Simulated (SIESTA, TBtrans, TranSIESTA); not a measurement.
# Green-function transport: benzoquinonedithiolate between two C chains (relaxed at zero bias, lead layers held), part 4 of 5

How does benzoquinonedithiolate between two C chains (relaxed at zero bias, lead layers held) carry current as the voltage rises? The current runs along the third cell vector; the first and last atoms are layers of the leads.

SIESTA 5.4.2, TranSIESTA 5.4.2 and TBtrans 5.4.2; PBEsol, numerical atomic orbitals (DZP), PseudoDojo norm-conserving files converted to PSML; Green functions with half-infinite leads (the session's first sound run).

So far, transmission at the Fermi level: step 5 (transmission at zero bias) 0.0334. Also open channels of the lead: step 5 2.00.

**7. Transmission and current under bias, bias 0.1 V**

This step: PBEsol, numerical atomic orbitals (DZP), PseudoDojo norm-conserving files converted to PSML; open system by non-equilibrium Green functions (TBtrans 5.4.2).

The transmission is formed anew from the Hamiltonian under bias, and the current is its integral weighted by the difference of the leads' Fermi functions.

TBT.fdf

```
TS.Voltage 0.1 eV
%block TBT.k
  1 0 0 0.0
  0 1 0 0.0
  0 0 1 0.0
%endblock TBT.k
%block TBT.Contour.line
  from -2.0125 eV to 2.0125 eV
  delta 0.025 eV
  method mid-rule
%endblock TBT.Contour.line
TBT.T.Bulk true
TBT.DOS.Gf true
TBT.T.Eig 3
TBT.Elecs.Eta 0.0001 eV
TBT.DOS.A true
TBT.Current.Orb true
%include DEV.fdf
```

The run is started by

```bash
OMP_NUM_THREADS=1 mpirun -n 4 tbtrans TBT.fdf > main.tbt0.1.out
```

Log:

```text
[set-up: chosen lines alone; mixer, timer, moment and ruler lines and repeats of a warning are left out throughout]
                           *  WELCOME TO TBtrans  *
reinit: Reading from file TBT.fdf
reinit: System Label: DEV
tbt: Number of transport k-points = 1
tbt: Electronic temperature (reference)             =  300.0000 K
tbt: Voltage                                        =    0.1000 Volts
tbt:           >> Electrodes <<
tbt: >> Left
tbt:   Chemical shift                               =    0.050000 eV
tbt:   Electronic temperature                       =  300.000000 K
tbt:   Electrode self-energy imaginary Eta          =  0.1000E-03 eV
tbt: >> Right
tbt:   Chemical shift                               =   -0.050000 eV
tbt:   Electronic temperature                       =  300.000000 K
tbt:   Electrode self-energy imaginary Eta          =  0.1000E-03 eV
ts:              >> TBtrans contour <<
 Left principal cell is perfect!
 Right principal cell is perfect!
Region (16): [A]-device
  [ 7 -- 22 ]
  [ 1 -- 6 ]
  [ 23 -- 28 ]
Region (3): [TRI] device region
tbt: [memory] sum of electrode and sparse: 2.197 MB
tbt: Estimated file size of DEV.TBT.nc: 16.729 MB
[...]
Currents (ensure entire Fermi function window):
Left -> Right, V [V] / I [A]: 0.100000     V / 0.147055E-06 A
Left -> Right, V [V] / P [W]: 0.100000     V / -.353811E-08 W
```

Wall time 3.4 s (4 MPI ranks of Arm Neoverse V1, shared host); peak memory 0.19 GiB.

This step gave:

```yaml
transmission_at_the_fermi_level: 0.03251
current: 2.94e-7 A, both spins
```

One spin; bias 0.1 V. The transmission by energy, zero at the mean Fermi level:

```
energy (eV)  transmission
    -2.0000         0.503
    -1.7500          1.22
    -1.5750          1.24
    -1.5000          1.13
    -1.2500         0.405
    -1.0000         0.159
    -0.7500        0.0732
    -0.5000        0.0354
    -0.2500        0.0185
     0.0000        0.0325
     0.2500         0.513
     0.3500         1.000
     0.5000         0.407
     0.7500         0.160
     1.0000         0.111
     1.2500        0.0994
     1.5000         0.106
     1.7500         0.130
     2.0000         0.186
```

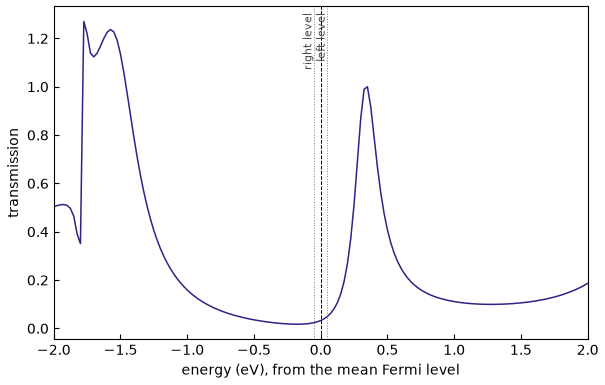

Transmission, plotted against energy.

The current is 0.294 μA for both spins, so I/V is 0.0380 G0. TBtrans prints one spin, half of that.

**8. The open system under bias, bias 0.2 V**

This step: PBEsol, numerical atomic orbitals (DZP), PseudoDojo norm-conserving files converted to PSML; open system by non-equilibrium Green functions (TranSIESTA 5.4.2).

The bias moves on to 0.2 V from the last converged density.

DEV.fdf

```
SystemLabel DEV
NumberOfAtoms 28
NumberOfSpecies 4
%block ChemicalSpeciesLabel
  1 6 C
  2 16 S
  3 1 H
  4 8 O
%endblock ChemicalSpeciesLabel
LatticeConstant 1.0 Ang
%block LatticeVectors
  11.576777 0.000000 0.000000
  0.000000 9.000000 0.000000
  0.000000 0.000000 28.736036
%endblock LatticeVectors
AtomicCoordinatesFormat Ang
%block AtomicCoordinatesAndAtomicSpecies
  5.788388 4.500000 0.640000 1
  5.788388 4.500000 1.920000 1
  5.788388 4.500000 3.200000 1
  5.788388 4.500000 4.480000 1
  5.788388 4.500000 5.760000 1
  5.788388 4.500000 7.040000 1
  5.734575 4.499999 8.413759 1
  5.692324 4.499998 9.711404 1
  4.827223 4.499996 11.182166 2
  7.822056 4.499995 12.815338 3
  5.619416 4.499996 12.852201 1
  6.879861 4.499996 13.409539 1
  3.290854 4.499996 13.409438 4
  4.453822 4.499996 13.836277 1
  7.122952 4.499996 14.899761 1
  8.285916 4.499997 15.326602 4
  4.696909 4.499996 15.326494 1
  5.957357 4.499997 15.883843 1
  3.754712 4.499996 15.920701 3
  6.749539 4.499999 17.553878 2
  5.884462 4.499999 19.024596 1
  5.842196 4.500000 20.322343 1
  5.788388 4.500000 21.696036 1
  5.788388 4.500000 22.976036 1
  5.788388 4.500000 24.256036 1
  5.788388 4.500000 25.536036 1
  5.788388 4.500000 26.816036 1
  5.788388 4.500000 28.096036 1
%endblock AtomicCoordinatesAndAtomicSpecies
XC.Functional GGA
XC.Authors PBEsol
PAO.BasisSize DZP
PAO.EnergyShift 0.01 Ry
PAO.SplitNorm 0.15
Mesh.Cutoff 300 Ry
ElectronicTemperature 300 K
Spin non-polarized
MaxSCFIterations 120
SCF.MustConverge true
SCF.DM.Tolerance 0.002
SCF.H.Tolerance 0.03 eV
TS.SCF.DM.Tolerance 0.0001
TS.SCF.H.Tolerance 3.675e-04 Ry
SCF.Mixer.Method Pulay
SCF.Mixer.Weight 0.1
SCF.Mixer.History 4
WriteMullikenPop 1
%block kgrid.MonkhorstPack
  1 0 0 0.0
  0 1 0 0.0
  0 0 6 0.0
%endblock kgrid.MonkhorstPack
%block TS.Elecs
  Left
  Right
%endblock TS.Elecs
%block TS.Elec.Left
  HS ELEC.TSHS
  DM-init bulk
  chemical-potential Left
  semi-inf-direction -A3
  electrode-position 1
  bulk true
  Eta 0.0001 eV
  Out-of-core true
  tbt.Out-of-core false
%endblock TS.Elec.Left
%block TS.Elec.Right
  HS ELEC.TSHS
  DM-init bulk
  chemical-potential Right
  semi-inf-direction +A3
  electrode-position end -1
  bulk true
  Eta 0.0001 eV
  Out-of-core true
  tbt.Out-of-core false
%endblock TS.Elec.Right
%block TS.ChemPots
  Left
  Right
%endblock TS.ChemPots
%block TS.ChemPot.Left
  mu V/2
  contour.eq
    begin
      C-Left
      T-Left
    end
%endblock TS.ChemPot.Left
%block TS.Contour.C-Left
  part circle
  from -40.0 eV + V/2 to -10 kT + V/2
  points 25
  method g-legendre
%endblock TS.Contour.C-Left
%block TS.Contour.T-Left
  part tail
  from prev to inf
  points 10
  method g-fermi
%endblock TS.Contour.T-Left
%block TS.ChemPot.Right
  mu -V/2
  contour.eq
    begin
      C-Right
      T-Right
    end
%endblock TS.ChemPot.Right
%block TS.Contour.C-Right
  part circle
  from -40.0 eV - V/2 to -10 kT - V/2
  points 25
  method g-legendre
%endblock TS.Contour.C-Right
%block TS.Contour.T-Right
  part tail
  from prev to inf
  points 10
  method g-fermi
%endblock TS.Contour.T-Right
TS.Elecs.Neglect.Principal true
TS.Contours.Eq.Pole 2.5 eV
%block TS.Contours.nEq
  neq
%endblock TS.Contours.nEq
%block TS.Contour.nEq.neq
  part line
  from -|V|/2 - 5 kT to |V|/2 + 5 kT
  delta 0.02 eV
  method mid-rule
%endblock TS.Contour.nEq.neq
SaveElectrostaticPotential true
DM.UseSaveDM true
SolutionMethod transiesta
TS.Voltage 0.2 eV
TS.SCF.dQ.Converge false
TS.Contours.nEq.Eta 0.005 eV
```

The run is started by

```bash
OMP_NUM_THREADS=1 mpirun -n 4 siesta DEV.fdf > main.scf0.2.out
```

Log:

```text
[...]
initatomlists: Number of atoms, orbitals, and projectors:     28   348   248
siesta: k-grid: Number of k-points = 4
ts: Voltage                                         =    0.2000 Volts
Attempting to read DM, EDM from TSDE file... Succeeded...
InitMesh: MESH = 128 x 96 x 300 = 3686400
[...]
iscf     Eharris(eV)        E_KS(eV)     FreeEng(eV)     dDmax    Ef(eV) dHmax(eV)
[...]
ts-scf:    7    -6306.211110    -6306.211699    -6306.211699  0.000156 -4.856741  0.002484
ts-q:    64.407    22.363     1.582    22.363     1.580 -0.683E-01
[...]
ts-q:    64.407    22.363     1.582    22.363     1.580 -0.683E-01
ts-scf:   10    -6306.217831    -6306.214043    -6306.214043  0.000099 -4.856741  0.000784
[...]
SCF Convergence by DM+H criterion
max |DM_out - DM_in|         :     0.0000990648
max |H_out - H_in|      (eV) :     0.0007840270
     Q(TS) - Q(dev)          :    -0.0682763994
SCF cycle converged after 10 iterations
Total charge                  [Q]  :    113.93172
Excess charge                [dQ]  : -6.82764E-02
siesta:         Total =   -5083.538421
siesta:         Fermi =      -4.856741
dhscf: Vacuum level (max, mean) =    0.245459   -0.172451 eV
Job completed
```

The job ended after 16 s (4 MPI ranks; peak memory 1.2 GiB).

Electrostatic, mean over the points within 1.5 Å of the atoms' projections. The potential energy less that at 0 V, bias 0.2 V by z:

```
z (Å)  potential energy less that at 0 V, bias 0.2 V (eV)
  0.0                                              0.1000
  2.5                                              0.0928
  5.0                                              0.0877
  7.5                                              0.0879
 10.0                                              0.0719
 12.5                                              0.0452
 15.0                                            -0.00123
 17.5                                             -0.0462
 20.0                                             -0.0728
 22.5                                             -0.0854
 25.0                                             -0.0894
 27.5                                             -0.0969
```

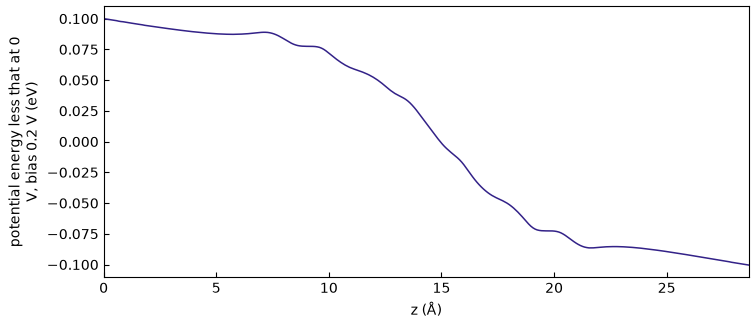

Potential energy less that at 0 V, bias 0.2 V, plotted against z.

The open region is not held to a fixed charge; it ends 0.068 electron under neutrality, which can shift levels.

**9. Transmission and current under bias, bias 0.2 V**

This step: PBEsol, numerical atomic orbitals (DZP), PseudoDojo norm-conserving files converted to PSML; open system by non-equilibrium Green functions (TBtrans 5.4.2).

Edit TBT.fdf of step 7 so:

```diff
@@ -1,2 +1,2 @@
-TS.Voltage 0.1 eV
+TS.Voltage 0.2 eV
 %block TBT.k
```

The run is started by

```bash
OMP_NUM_THREADS=1 mpirun -n 4 tbtrans TBT.fdf > main.tbt0.2.out
```

Log:

```text
[set-up: chosen lines alone; mixer, timer, moment and ruler lines and repeats of a warning are left out throughout]
                           *  WELCOME TO TBtrans  *
reinit: Reading from file TBT.fdf
reinit: System Label: DEV
tbt: Number of transport k-points = 1
tbt: Electronic temperature (reference)             =  300.0000 K
tbt: Voltage                                        =    0.2000 Volts
tbt:           >> Electrodes <<
tbt: >> Left
tbt:   Chemical shift                               =    0.100000 eV
tbt:   Electronic temperature                       =  300.000000 K
[...]
tbt: >> Right
tbt:   Chemical shift                               =   -0.100000 eV
tbt:   Electronic temperature                       =  300.000000 K
tbt:   Electrode self-energy imaginary Eta          =  0.1000E-03 eV
ts:              >> TBtrans contour <<
 Left principal cell is perfect!
 Right principal cell is perfect!
Region (16): [A]-device
  [ 7 -- 22 ]
  [ 1 -- 6 ]
  [ 23 -- 28 ]
Region (3): [TRI] device region
tbt: [memory] sum of electrode and sparse: 2.197 MB
tbt: Estimated file size of DEV.TBT.nc: 16.729 MB
[...]
Currents (ensure entire Fermi function window):
Left -> Right, V [V] / I [A]: 0.200000     V / 0.304985E-06 A
Left -> Right, V [V] / P [W]: 0.200000     V / -.168963E-07 W
```

Wall time 3.3 s (4 MPI ranks); peak memory 0.19 GiB.

One spin; bias 0.2 V. Table of transmission by energy, zero at the mean Fermi level:

```
energy (eV)  transmission
     -2.000         0.500
     -1.800         0.329
     -1.750          1.28
     -1.600          1.21
     -1.575          1.23
     -1.400         0.826
     -1.200         0.341
     -1.000         0.164
     -0.800        0.0872
     -0.600        0.0486
     -0.400        0.0274
     -0.200        0.0175
      0.000        0.0300
      0.200         0.233
      0.350          1.01
      0.400         0.844
      0.600         0.261
      0.800         0.147
      1.000         0.112
      1.200         0.100
      1.400         0.101
      1.600         0.112
      1.800         0.136
      2.000         0.183
```

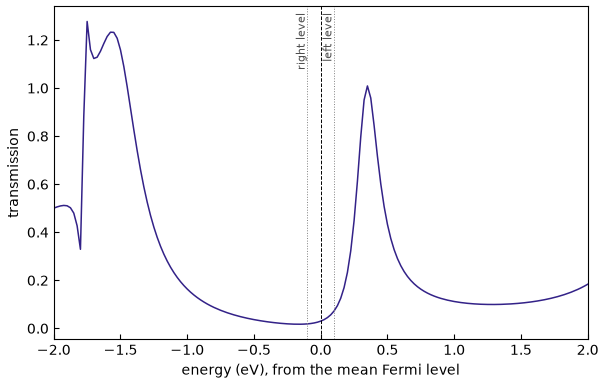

Transmission, plotted against energy.

The current is 0.610 μA for both spins, so I/V is 0.0394 G0. TBtrans prints one spin, half of that.

**10. Self-consistent junction under bias, bias 0.4 V**

This step: PBEsol, numerical atomic orbitals (DZP), PseudoDojo norm-conserving files converted to PSML; open system by non-equilibrium Green functions (TranSIESTA 5.4.2).

The bias moves on to 0.4 V from the last converged density.

Edit DEV.fdf of step 8 so:

```diff
@@ -153,3 +153,3 @@
 SolutionMethod transiesta
-TS.Voltage 0.2 eV
+TS.Voltage 0.4 eV
 TS.SCF.dQ.Converge false
```

The run is started by

```bash
OMP_NUM_THREADS=1 mpirun -n 4 siesta DEV.fdf > main.scf0.4.out
```

Log:

```text
[...]
initatomlists: Number of atoms, orbitals, and projectors:     28   348   248
siesta: k-grid: Number of k-points = 4
ts: Voltage                                         =    0.4000 Volts
Attempting to read DM, EDM from TSDE file... Succeeded...
InitMesh: MESH = 128 x 96 x 300 = 3686400
[...]
iscf     Eharris(eV)        E_KS(eV)     FreeEng(eV)     dDmax    Ef(eV) dHmax(eV)
[...]
ts-scf:   10    -6306.202475    -6306.196320    -6306.196320  0.000298 -4.856741  0.002873
ts-q:    64.410    22.363     1.583    22.363     1.579 -0.653E-01
[...]
ts-q:    64.410    22.363     1.583    22.363     1.579 -0.652E-01
ts-scf:   13    -6306.191349    -6306.191601    -6306.191601  0.000066 -4.856741  0.001129
[...]
SCF Convergence by DM+H criterion
max |DM_out - DM_in|         :     0.0000661218
max |H_out - H_in|      (eV) :     0.0011289905
     Q(TS) - Q(dev)          :    -0.0652192558
SCF cycle converged after 13 iterations
Total charge                  [Q]  :    113.93478
Excess charge                [dQ]  : -6.52193E-02
siesta:         Total =   -5083.515979
siesta:         Fermi =      -4.856741
dhscf: Vacuum level (max, mean) =    0.277900   -0.164782 eV
Job completed
```

It took 20 s on 4 MPI ranks; peak memory 1.3 GiB.

Electrostatic, mean over the points within 1.5 Å of the atoms' projections. Potential energy less that at 0 V, bias 0.4 V against z:

```
z (Å)  potential energy less that at 0 V, bias 0.4 V (eV)
    0                                               0.200
    2                                               0.188
    4                                               0.179
    6                                               0.175
    8                                               0.169
   10                                               0.149
   12                                               0.117
   14                                              0.0690
   16                                             -0.0176
   18                                             -0.0934
   20                                              -0.142
   22                                              -0.171
   24                                              -0.173
   26                                              -0.184
   28                                              -0.197
```

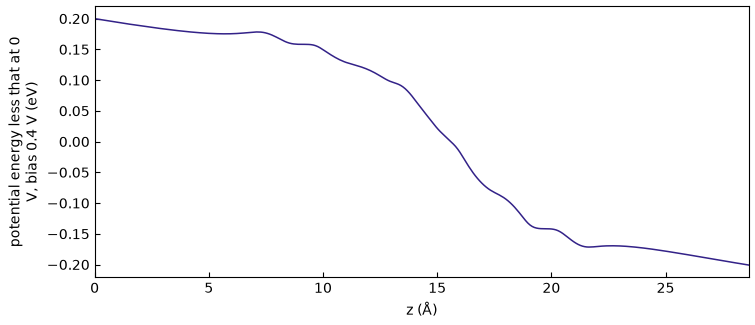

Potential energy less that at 0 V, bias 0.4 V, plotted against z.

The open region is not held to a fixed charge; it ends 0.065 electron under neutrality, which can shift levels.

**11. Transmission and current under bias, bias 0.4 V**

This step: PBEsol, numerical atomic orbitals (DZP), PseudoDojo norm-conserving files converted to PSML; open system by non-equilibrium Green functions (TBtrans 5.4.2).

Edit TBT.fdf of step 9 so:

```diff
@@ -1,2 +1,2 @@
-TS.Voltage 0.2 eV
+TS.Voltage 0.4 eV
 %block TBT.k
```

The run is started by

```bash
OMP_NUM_THREADS=1 mpirun -n 4 tbtrans TBT.fdf > main.tbt0.4.out
```

Log:

```text
[set-up: chosen lines alone; mixer, timer, moment and ruler lines and repeats of a warning are left out throughout]
                           *  WELCOME TO TBtrans  *
reinit: Reading from file TBT.fdf
reinit: System Label: DEV
tbt: Number of transport k-points = 1
tbt: Electronic temperature (reference)             =  300.0000 K
tbt: Voltage                                        =    0.4000 Volts
tbt:           >> Electrodes <<
tbt: >> Left
tbt:   Chemical shift                               =    0.200000 eV
tbt:   Electronic temperature                       =  300.000000 K
[...]
tbt: >> Right
tbt:   Chemical shift                               =   -0.200000 eV
tbt:   Electronic temperature                       =  300.000000 K
tbt:   Electrode self-energy imaginary Eta          =  0.1000E-03 eV
ts:              >> TBtrans contour <<
 Left principal cell is perfect!
 Right principal cell is perfect!
Region (16): [A]-device
  [ 7 -- 22 ]
  [ 1 -- 6 ]
  [ 23 -- 28 ]
Region (3): [TRI] device region
tbt: [memory] sum of electrode and sparse: 2.197 MB
tbt: Estimated file size of DEV.TBT.nc: 16.729 MB
[...]
Currents (ensure entire Fermi function window):
Left -> Right, V [V] / I [A]: 0.400000     V / 0.687804E-06 A
Left -> Right, V [V] / P [W]: 0.400000     V / -.673511E-07 W
```

Wall time 3.4 s (4 MPI ranks); peak memory 0.19 GiB.

One spin; bias 0.4 V. Table of transmission by energy, zero at the mean Fermi level:

```
energy (eV)  transmission
     -2.000         0.490
     -1.800         0.455
     -1.725          1.28
     -1.600          1.16
     -1.525          1.23
     -1.400         0.952
     -1.200         0.393
     -1.000         0.183
     -0.800        0.0962
     -0.600        0.0535
     -0.400        0.0303
     -0.200        0.0183
      0.000        0.0234
      0.200         0.142
      0.400         0.995
      0.600         0.307
      0.800         0.158
      1.000         0.115
      1.200         0.101
      1.400         0.100
      1.600         0.109
      1.800         0.131
      2.000         0.174
```

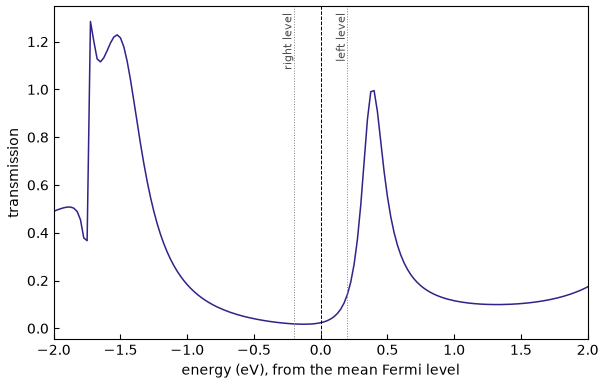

Transmission, plotted against energy.

The current is 1.38 μA for both spins, so I/V is 0.0444 G0. TBtrans prints one spin, half of that.

**12. The open system under bias, bias 0.7 V**

This step: PBEsol, numerical atomic orbitals (DZP), PseudoDojo norm-conserving files converted to PSML; open system by non-equilibrium Green functions (TranSIESTA 5.4.2).

The bias moves on to 0.7 V from the last converged density.

Edit DEV.fdf of step 10 so:

```diff
@@ -153,3 +153,3 @@
 SolutionMethod transiesta
-TS.Voltage 0.4 eV
+TS.Voltage 0.7 eV
 TS.SCF.dQ.Converge false
```

The run is started by

```bash
OMP_NUM_THREADS=1 mpirun -n 4 siesta DEV.fdf > main.scf0.7.out
```

Log:

```text
[...]
initatomlists: Number of atoms, orbitals, and projectors:     28   348   248
siesta: k-grid: Number of k-points = 4
ts: Voltage                                         =    0.7000 Volts
Attempting to read DM, EDM from TSDE file... Succeeded...
InitMesh: MESH = 128 x 96 x 300 = 3686400
[...]
iscf     Eharris(eV)        E_KS(eV)     FreeEng(eV)     dDmax    Ef(eV) dHmax(eV)
[...]
ts-scf:   16    -6306.123852    -6306.131544    -6306.131544  0.000262 -4.856741  0.002583
ts-q:    64.417    22.363     1.585    22.363     1.577 -0.583E-01
[...]
ts-q:    64.417    22.363     1.585    22.363     1.577 -0.583E-01
ts-scf:   19    -6306.136147    -6306.136619    -6306.136619  0.000065 -4.856741  0.001335
[...]
SCF Convergence by DM+H criterion
max |DM_out - DM_in|         :     0.0000645357
max |H_out - H_in|      (eV) :     0.0013353449
     Q(TS) - Q(dev)          :    -0.0582807694
SCF cycle converged after 19 iterations
Total charge                  [Q]  :    113.94172
Excess charge                [dQ]  : -5.82808E-02
siesta:         Total =   -5083.460997
siesta:         Fermi =      -4.856741
dhscf: Vacuum level (max, mean) =    0.353509   -0.147697 eV
Job completed
```

Wall time 27 s (4 MPI ranks); peak memory 1.2 GiB.

Electrostatic, mean over the points within 1.5 Å of the atoms' projections. Potential energy less that at 0 V, bias 0.7 V against z:

```
z (Å)  potential energy less that at 0 V, bias 0.7 V (eV)
    0                                               0.350
    2                                               0.330
    4                                               0.315
    6                                               0.310
    8                                               0.301
   10                                               0.272
   12                                               0.229
   14                                               0.166
   16                                             0.00887
   18                                              -0.147
   20                                              -0.242
   22                                              -0.296
   24                                              -0.301
   26                                              -0.322
   28                                              -0.344
```

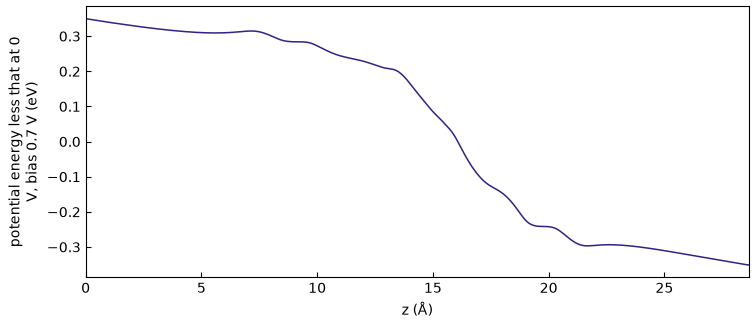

Potential energy less that at 0 V, bias 0.7 V against z.

The open region is not held to a fixed charge; it ends 0.058 electron under neutrality, which can shift levels.

(Part 4 of 5 ends here.)

[Logs are printed without paths, hosts, clocks, repeated set-up lines and the standing remarks that a program may print on its own settings, such as how far it seeks lower states.]

[Hosts, paths, dates, database ids (printed as entryN), source tags and the programs' standing remarks are cut or masked in the printed files.]

[The hand estimate by Mott's formula is printed only where it lies within 25 % of the full integral.]
